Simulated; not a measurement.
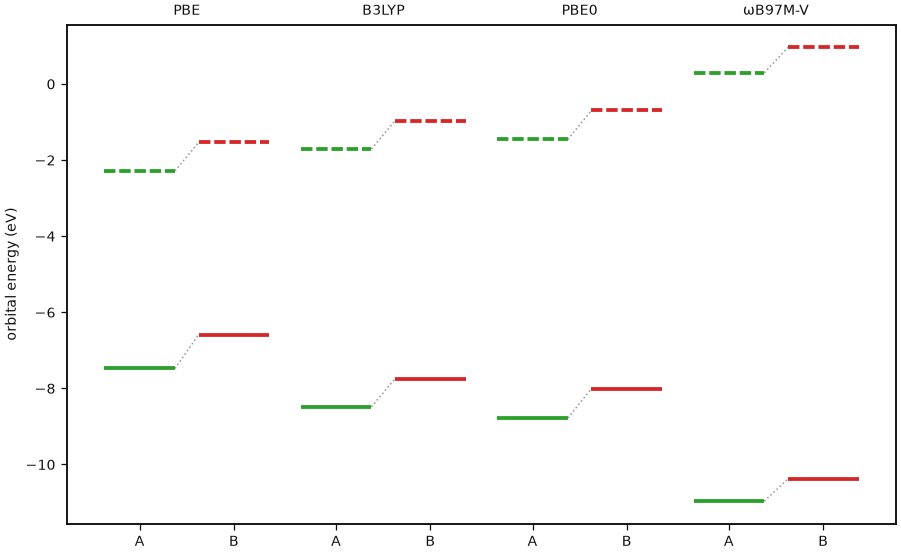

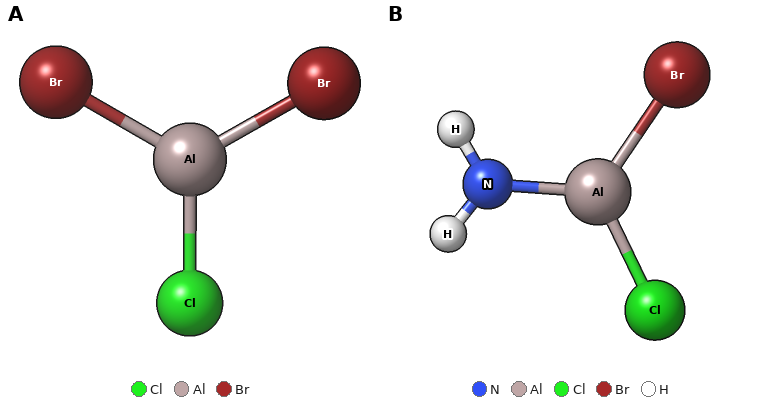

One change: A, AlBr₂Cl (SMILES [Cl][Al]([Br])[Br]), becomes B, AlNH₂BrCl (SMILES [NH2][Al]([Cl])[Br]). Br on Al is replaced by NH₂. HOMO (solid) and LUMO (dashed) computed in def2-TZVPP at PBE0-D4/def2-TZVP geometries, both minima by their frequencies, gas phase. Empty levels above zero depend strongly on the basis.

Q: What does the change do to HOMO and LUMO?

A: PBE: the HOMO rises by 0.89 eV, the LUMO rises by 0.75 eV, and the separation goes from 5.19 to 5.06 eV. B3LYP: the HOMO rises by 0.74 eV, the LUMO rises by 0.74 eV, and the separation goes from 6.78 to 6.78 eV. PBE0: the HOMO rises by 0.77 eV, the LUMO rises by 0.76 eV, and the separation goes from 7.32 to 7.31 eV. ωB97M-V: the HOMO rises by 0.59 eV, the LUMO rises by 0.67 eV, and the separation goes from 11.26 to 11.34 eV.

Q: Do the functionals agree on the effect?

A: They agree on the direction for both levels; the HOMO shift lies between 0.59 and 0.89 eV and the LUMO shift between 0.67 and 0.76 eV, while the separations themselves differ by up to 6.3 eV between functionals.
